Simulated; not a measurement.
# Rock-salt TiC, an end member of the NbC–TiC series (64 atoms): cheaper and dearer calculations compared, part 2 of 2

One fixed geometry of rock-salt TiC, an end member of the NbC–TiC series (64 atoms) is solved on a ladder of settings. A setting counts as converged where the r.m.s. difference of forces stays under 1 % of the r.m.s. force.

Kohn-Sham DFT, PBE, PAW (set soft_2), plane waves.

So far. Step 4 (Functional LDA): Forces differ from the reference by 17 meV/Å r.m.s., 5.1 % of their size; the pressure by -13 GPa. Step 5 (Dispersion D3(BJ)): Forces differ from the reference by 0.49 meV/Å r.m.s., 0.14 % of their size; the pressure by -7.3 GPa.

### Step 6. Support functions low

The cell is solved in localised support functions. The level low gives here a grid of 48×48×48 points and a radius of 3.42 Å.

This step: Kohn-Sham DFT, PBE, PAW (set soft_2), localised support functions (low).

Input file input.yaml:

```yaml
crystal:
  lattice:
    - [8.656, 0.0, 0.0]
    - [0.0, 8.656, 0.0]
    - [0.0, 0.0, 8.656]
  atoms:
    [... the 64 atom lines of step 2 ...]
kpoints:
  mp_grid: { grid: [2, 2, 2] }
hamiltonian:
  xc: pbe
scf:
  occupations: { method: fermi_dirac, width: 0.05 }
  eigensolver: { kind: { support_functions: { accuracy: low } } }
  max_iter: 150
output:
  forces: true
  stress: true
```

The run is started by

```console
> dft run input.yaml --threads 4 --pin off --max-ram 8192MiB --backend cpu --events-out ev --progress --plain --runs-dir out
```

Numbers of over 12 decimals in the logs are rounded to 6 here.

Output:

```text
Warning: scf.eigensolver.kind.support_functions: disabling space-group detection — the functions' gradient is summed over unrotated k-points, so no spatial operation reduces the k-mesh or symmetrises the density; time reversal is kept, so that k and −k are solved as one point where they differ and the mesh holds both, and exact exchange and, on two spinor components, a DFT+U term hold to it where the run has them: [...]
settings of this run that can trade accuracy for cost: scf.eigensolver.kind.support_functions; scf.eigensolver.kind.support_functions.accuracy: low [...]
[...]
Crystal: 64 atoms, lattice volume = 648.562 Å³
Basis set: ecut = 420 eV, 12797 PW (Γ), exchange–correlation on 128×128×128 points (8 copies of the dense FFT grid, shifted against one another)
Bands: 308, of which v1, the nominal top of the filled ones, is band 256 counted from 1 (255 counted from 0)
Symmetry: 1 space group operations
k-points: 8
[...]
Eigensolver: Support functions (low, 48×48×48 points, laid for a spacing of at most 0.228497 Å, radius 3.424052 Å, 1 species' potentials softened for the grid, 2 wholly corrected for its errors in the mean over positions, 2 with the egg-box correction, energy correction by stochastic trace)
[...]
SCF iter   1: F=—  HF=-88093.147464 eV  |F-HF|=—  |Δ(HF+E_count)|=         —  Δρ=1.41e-1  dr2=1.70e2  ethr=1.00e-1
[...]
SCF iter   8: F=—  HF=-88072.942973 eV  |F-HF|=—  |Δ(HF+E_count)|=   6.14e-3  Δρ=3.58e-5  dr2=8.70e-6  ethr=5.57e-9  κ⁻¹=4.8e-7(r=6)
SCF iter   9: F=-88072.946890 eV  HF=-88072.946892 eV  |F-HF|=1.57e-6  |Δ(HF+E_count)|=   3.92e-3  Δρ=1.71e-5  dr2=1.95e-6  ethr=1.70e-9
SCF 1 converged in 9 iterations: F = -88072.969672 eV  dr2 = 1.95e-6
[...]
SCF converged after 9 iterations
Stability not checked: this state was not tested for a lower state beside it, because the mixer in use, unlike msr1, does not test its closes by its own steps (another_mixer; see scf.mixing.algorithm and scf.lower_state_search)
Free energy (F): -88072.969672 eV
[...]
Internal energy: -88072.814837 eV  (E = F + TS)
E sigma→0 (E₀):  -88072.892254 eV
Entropy (-TS):   -0.154836 eV (-2.419 meV/atom)
Fermi energy:    14.683183 eV
[...]
Σ components = -88072.969672   (vs F -88072.969672, Δ=0.00e0)
--- Forces (eV/Å), atoms counted from 1 ---
  atom   1  Ti    -0.12724782     0.29230545    -0.38505525
  atom   2  C     -0.29157867    -0.33383985     0.02414801
  atom   3  Ti     0.05482507    -0.04154057    -0.11079137
  atom   4  C     -0.42649582     0.03056832    -0.51665299
[...]
atom  64  C     -0.17105110     0.20846971    -0.51083688
  max |Σ_I F_I| component: 8.79e-3 eV/Å
--- Stress (GPa, compression-positive) ---
        1.036421      -0.028615       0.017447
       -0.028615       1.014580      -0.004398
        0.017447      -0.004398       0.942385
  P = ⅓ Tr σ = 0.9978 GPa (9.978 kbar)
--- Band table (eV; the first three rows and the last of 8) ---
[...]
guard bands above this table: 45 of the run's 308 bands (output.publish_guard_bands: true publishes all)
[...]
```

Elapsed: 96 s, on 4 threads of Arm Neoverse V2, shared host; peak memory 2.4 GiB.

The program notes that the band table was not solved further than the SCF left it and it switched symmetry off.

Keys that differ from the reference: support_functions.accuracy = "low" and scf.max_iter = 150.

Forces differ from the reference by 0.27 meV/Å r.m.s., 0.079 % of their size, well within a tolerance of 1 %; the energy by -2.6 meV/atom and the pressure by -0.051 GPa. It took 96 s and 9 cycles; the reference's time can't be set against it, since the two runs asked for unlike analyses. The two runs also began from different starting densities, which bears on cycles and time.

### Step 7. What each setting buys

Differences are against the plane-wave reference (Kohn-Sham DFT, PBE, PAW (set soft_2), plane waves), whose r.m.s. force component is 0.344 eV/Å. Energies are set beside the reference only for runs with its functional, potentials and electron count. The program adds a Pulay correction for the finite basis to its stress, so pressure follows the cutoff otherwise than in a code without one. Times are for 4 threads of Arm Neoverse V2, shared host. The reference's time includes the DOS, ELF and grids, which some other runs skip.

```tsv
run	Δ force, r.m.s. (meV/Å)	share of r.m.s. force (%)	Δ energy (meV/atom)	Δ pressure (GPa)	cycles	time	host memory (GiB)
reference	-	-	-	-	6	65 s	4.6
cutoff 350 eV	1.45	0.421	18.2	0.172	7	48 s	3.9
functional LDA	17.4	5.05	-	-12.9	7	61 s	4.6
dispersion D3(BJ)	0.492	0.143	-	-7.33	6	57 s	4.6
support functions low	0.273	0.0794	-2.64	-0.0508	9	96 s	2.4
```

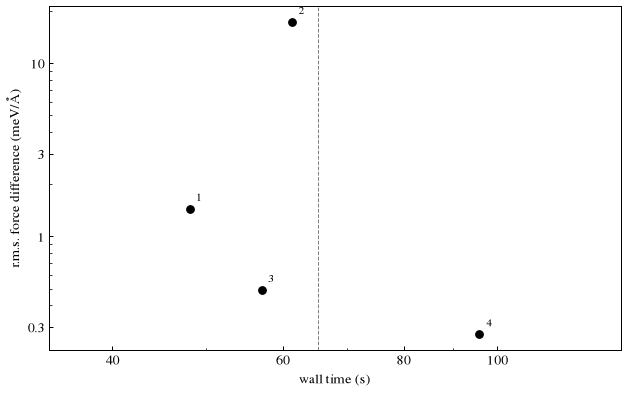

Force difference from the reference against wall time; the dashed line marks the reference's time. Points: 1 cutoff 350 eV; 2 functional LDA; 3 dispersion D3(BJ); 4 support functions low.

### Step 8. What the reference run shows

The comparisons rest on this run, so its electronic structure is set out here.

Length of the force by element:

```tsv
element	coordination	atoms	mean length of the force (eV/Å)	spread	least	most
C	all	32	0.517	0.170	0.152	0.810
Ti	all	32	0.596	0.239	0.130	1.31
```

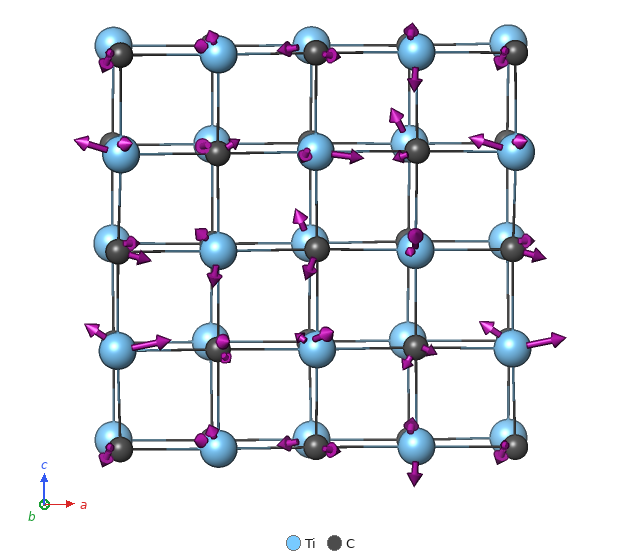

Forces as arrows; the longest in the cell is 1.31 eV/Å. Drawn is a slice 4 Å thick, seen along the normal of the ac plane.

Löwdin charges by element (they lack the spilled electrons, 0.025 e an atom on average):

```tsv
element	coordination	atoms	mean charge (e)	spread	least	most
C	all	32	-0.788	0.0037	-0.795	-0.779
Ti	all	32	0.837	0.003	0.827	0.842
```

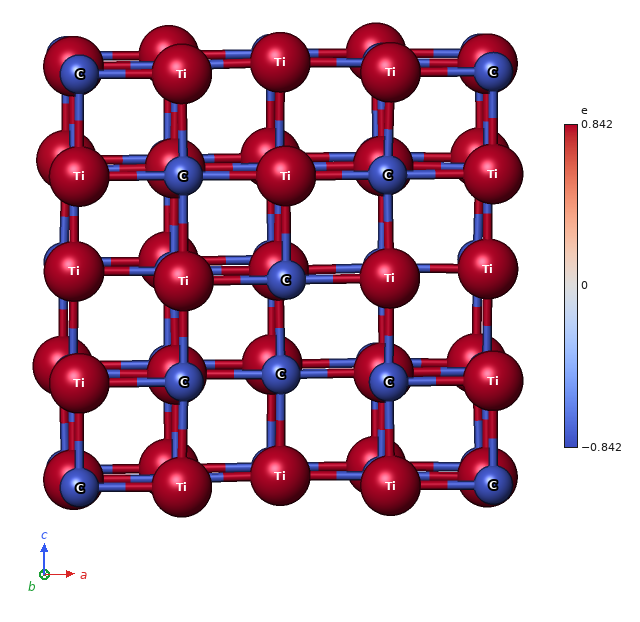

Atoms coloured by Löwdin charge. Drawn is a slice 4 Å thick, seen along the normal of the ac plane.

States in the cell by windows of 1 eV, zero at the Fermi level; the larger projections on atomic orbitals stand beside the total:

```tsv
from (eV)	to (eV)	total	Ti d	C p	C s	Ti s
-14	-13	0.0	0.0	0.0	0.0	0.0
-13	-12	0.6	0.0	0.0	0.2	0.4
-12	-11	6.2	0.0	0.1	2.6	3.3
-11	-10	15.9	1.6	0.6	8.8	4.5
-10	-9	40.4	8.7	0.5	28.0	2.2
-9	-8	1.0	0.0	0.0	0.9	0.0
-8	-6	0.0	0.0	0.0	0.0	0.0
-6	-5	6.8	2.2	3.2	0.3	1.0
-5	-4	27.9	8.7	14.9	0.8	3.0
-4	-3	35.5	10.3	22.2	0.5	1.2
-3	-2	63.3	29.9	31.5	0.5	0.3
-2	-1	49.1	23.5	24.2	0.6	0.3
-1	0	10.5	4.2	6.0	0.0	0.0
0	1	5.3	3.8	1.4	0.0	0.0
1	2	40.6	31.5	7.9	0.4	0.2
```

The curve was stored every 0.100 eV, coarse against its broadening of 0.08 eV, so these counts are rough.

The stored curve holds about 257 of the 512 electrons; the rest, give or take the few that broadening carries across the Fermi level, lie in deeper levels below its range.

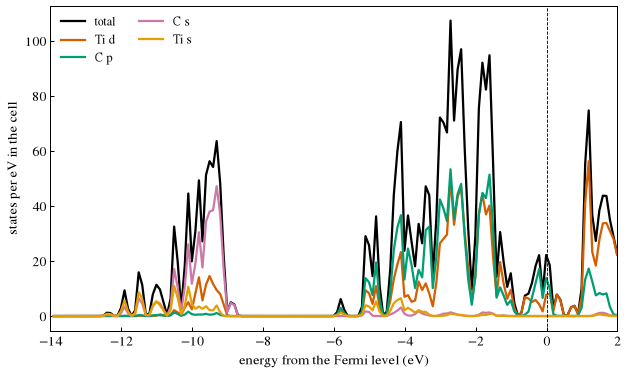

Total and projected density of states, with the broadening of the input.

The levels nearest the highest filled one (over half full), pooled over k-points and spins:

```tsv
level less the highest filled one (eV)	occupation
-0.011	1.97
-0.0079	1.97
-0.0075	1.97
-0.0072	1.97
-0.0015	1.96
0	1.96
0.204	0.937
0.206	0.918
0.207	0.905
0.212	0.861
0.215	0.824
0.219	0.789
```

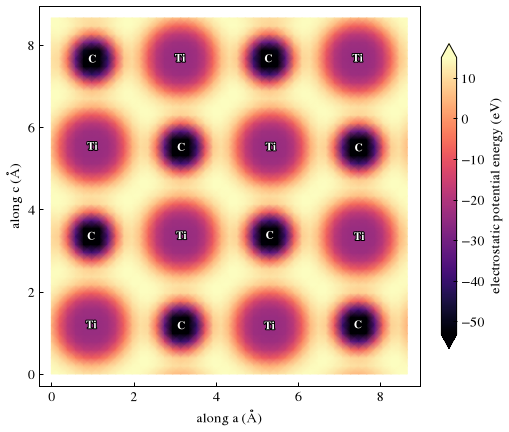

Electrostatic potential energy in the ac plane at fractional y = 0.001, with atoms of Ti and C within 0.2 Å of it. With pseudopotentials it is smooth inside the atoms' cores, unlike the true potential. The map starts off the cell's origin, so that atoms lie inside it.

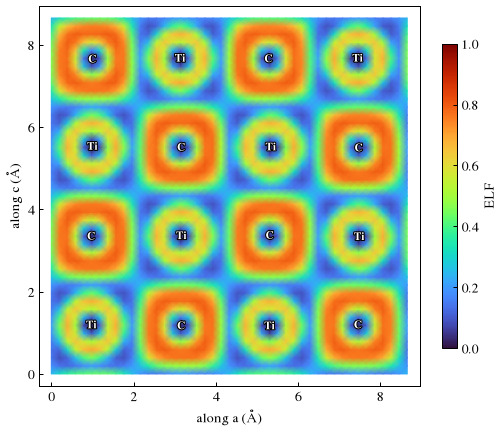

ELF in the ac plane at fractional y = 0.001, with atoms of Ti and C within 0.2 Å of it. It is the smooth field of the valence electrons, not physical close to the nuclei. The map starts off the cell's origin, so that atoms lie inside it.

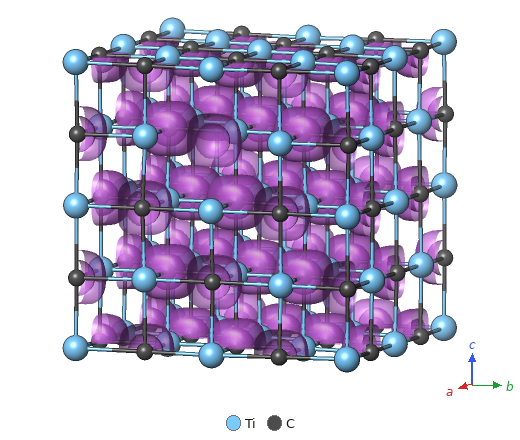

Surface of ELF = 0.73.

Mean Löwdin charges: C -0.79, Ti +0.84 e (they miss 0.31 % of the electrons, so they add up to more than the cell's charge). Just under the Fermi level the largest share is C p (71 % of the projected weight), just over it Ti d (68 % of the projected weight).

### Step 9. Local order

These statistics describe the geometry on which the runs were made.

Density 4.91 g/cm³, 10.13 Å³ an atom.

g(r), total and by pair (bins of 0.2 Å):

```tsv
r (Å)	total	C-C	C-Ti	Ti-Ti
2.00	0.06	0.00	0.12	0.00
2.20	5.11	0.00	10.21	0.00
2.40	0.00	0.00	0.00	0.00
2.60	0.00	0.00	0.00	0.00
2.80	0.00	0.00	0.00	0.00
3.00	4.76	9.53	0.00	9.51
3.20	0.41	0.82	0.00	0.82
3.40	0.00	0.00	0.00	0.00
3.60	0.08	0.00	0.17	0.00
3.80	2.21	0.00	4.42	0.00
4.00	0.00	0.00	0.00	0.00
4.20	0.20	0.58	0.00	0.22
4.40	1.09	2.00	0.00	2.36
4.60	0.00	0.00	0.00	0.00
4.80	4.07	0.00	8.13	0.00
5.00	0.07	0.00	0.14	0.00
5.20	1.65	3.17	0.00	3.42
5.40	1.79	3.71	0.00	3.46
5.60	0.00	0.00	0.00	0.00
5.80	0.00	0.00	0.00	0.00
6.00	0.29	0.64	0.00	0.51
6.20	1.00	1.94	0.00	2.08
6.40	1.75	0.00	3.50	0.00
6.60	1.12	0.00	2.24	0.00
6.80	2.03	4.02	0.00	4.09
7.00	0.05	0.12	0.02	0.04
7.20	1.87	0.00	3.75	0.00
7.40	0.32	0.61	0.00	0.68
```

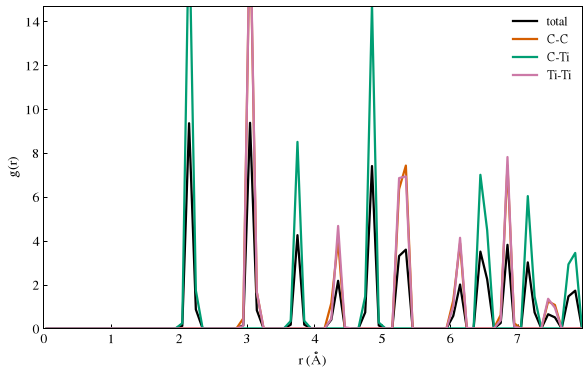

Pair distribution functions, with peaks cut at 14.

Bonds by pair of elements; cutoffs follow the first minimum of g(r), held within bounds set by covalent radii, and pairs that aren't listed don't count as bonded:

```tsv
pair A-B	cutoff (Å)	bonds	mean length (Å)	spread (Å)	shortest (Å)	B about A	A about B
C-Ti	2.76	192	2.16	0.025	2.09	6	6
```

How many atoms have how many bonded neighbours:

```tsv
element	mean	6
C	6	32
Ti	6	32
```

First main peaks of g(r), for some of the pairs, lie near 3.06 Å (C-C), 2.16 Å (C-Ti) and 3.06 Å (Ti-Ti). By these cutoffs all C atoms have 6 and all Ti atoms have 6 bonded neighbours.

A closer look about Ti63, which bears the longest force: 10 atoms, nearest first, numbered in the order of the input, with positions taken from that point.

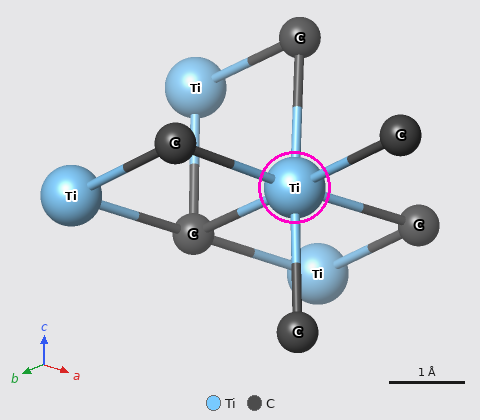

The atoms of the table, within 3.0 Å (arrows a, b, c point along x, y, z); some may hide others; the central atom is ringed.

```tsv
atom	x	y	z	distance (Å)	bonds	Löwdin charge (e)	Fx	Fy	Fz (eV/Å)
Ti63	0.00	0.00	0.00	0.00	6	0.84	-0.08	-1.24	0.41
C42	-0.01	2.12	0.00	2.12	6	-0.79	0.02	-0.17	-0.16
C32	2.13	-0.06	0.01	2.13	6	-0.79	0.53	0.00	-0.15
C52	0.00	-0.06	-2.14	2.14	6	-0.79	-0.19	-0.10	-0.30
C64	-2.16	-0.08	0.04	2.16	6	-0.79	-0.17	0.21	-0.51
C60	0.03	-0.07	2.18	2.18	6	-0.78	-0.33	0.14	-0.13
C58	-0.01	-2.23	0.04	2.23	6	-0.78	0.06	-0.03	-0.51
Ti45	0.01	2.10	2.15	3.00	6	0.84	-0.29	-0.22	0.55
Ti9	2.16	2.09	0.00	3.00	6	0.84	0.37	0.26	-0.02
Ti41	-2.17	2.11	-0.02	3.02	6	0.84	-0.21	-0.16	0.50
```

The column of bonds counts only the pairs C-Ti within 2.76 Å; other neighbours, such as metal atoms beside each other in a compound, aren't counted, and periodic images can show an atom twice.

### Step 10. Outcome

```yaml
free_energy_per_atom: -1376.1375 eV/atom
density: 4.906 g/cm³
pressure: 1.049 GPa
r_m_s_force_component: 0.3436 eV/Å
wall_time_of_the_5_dft_runs: 5.5 min
```

No finished run tests a higher cutoff or a denser k-mesh on its own, so convergence there is open, and in a cell without a clear gap sampling can be the largest error. Of the numerical variants, support functions low (0.079 %) and cutoff 350 eV (0.42 %) stay within 1 % of the reference. Among the changes of functional, dispersion, potentials or spin set against this reference, functional LDA moves the forces most, by 17 meV/Å r.m.s. (5.1 %). At 64 atoms the run with support functions low takes roughly 1.5 times the time of plane waves (whose run also made extra analyses, so the like-for-like ratio is larger), in 9 SCF cycles against 6. Differences between support functions and plane waves include what basis error the plane-wave run still has.

Levels near the Fermi energy are neither full nor empty under the smearing, so no gap is quoted. With the cutoffs above, all C atoms have 6 and all Ti atoms have 6 bonded neighbours.

**Limits.** The geometry was built by rule, was displaced at random and isn't relaxed at this level: its force components are 0.34 eV/Å r.m.s.

[Logs are printed without paths, hosts, clocks, repeated set-up lines and the standing remarks that a program may print on its own settings, such as how far it seeks lower states.]

[Hosts, paths, dates, database ids (printed as entryN), source tags and the programs' standing remarks are cut or masked in the printed files.]
